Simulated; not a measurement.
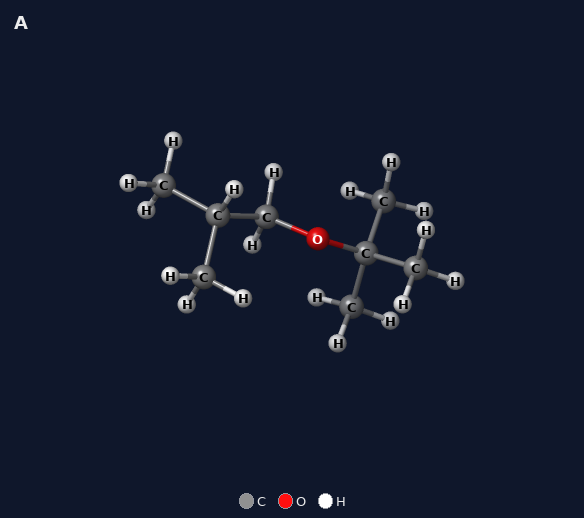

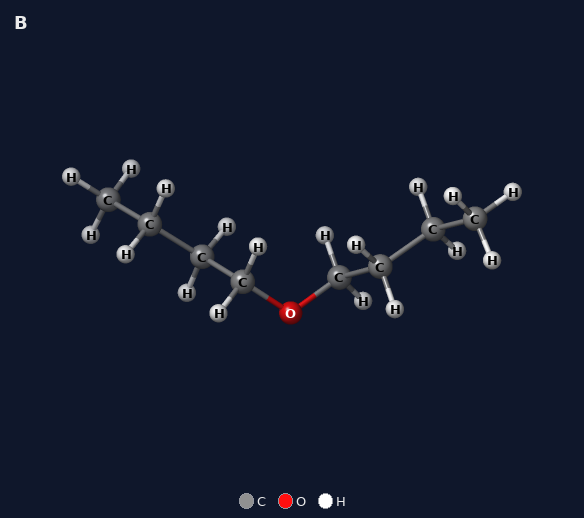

2 stationary structures of one formula. Geometries: PBE0-D4/def2-TZVP. Electronic energies: CCSD(T)/CBS (MP2 limit from def2-TZVPP and def2-QZVPP plus CCSD(T) − MP2), without zero-point energy. No frequency run is at hand to confirm each as a minimum. Each is one conformer, not always the lowest.

### Rank them by energy, lowest first.

A is lowest; B lies 0.397 eV above it. A is `CC(C)COC(C)(C)C`, B is `CCCCOCCCC`.

Give E(B) − E(A) in eV at these levels too: direct RPA on PBE orbitals (frozen core)/def2-TZVPP; B3LYP-D4/def2-TZVPP; PBE-QIDH (frozen core)/def2-TZVPP; r2SCAN-D4/def2-TZVPP; BHLYP-D4/def2-TZVPP; RHF-MP2 (frozen core)/def2-QZVPP; revPBE-D4/def2-TZVPP; RHF-CCSD(T) (frozen core)/def2-TZVPP.

```tsv
level	E(B) − E(A) (eV)
direct RPA on PBE orbitals (frozen core)/def2-TZVPP	+0.380
B3LYP-D4/def2-TZVPP	+0.338
PBE-QIDH (frozen core)/def2-TZVPP	+0.351
r2SCAN-D4/def2-TZVPP	+0.397
BHLYP-D4/def2-TZVPP	+0.332
RHF-MP2 (frozen core)/def2-QZVPP	+0.452
revPBE-D4/def2-TZVPP	+0.368
RHF-CCSD(T) (frozen core)/def2-TZVPP	+0.405
```

Timing: 16 of the runs behind this (inputs of 27 atoms) needed 2.4 to 62 s of wall time each (median 7.3 s), on one NVIDIA H100 GPU, with 4 to 5 threads of AMD EPYC 7R13. The hosts and some GPUs were shared with other jobs. The program was a development build.
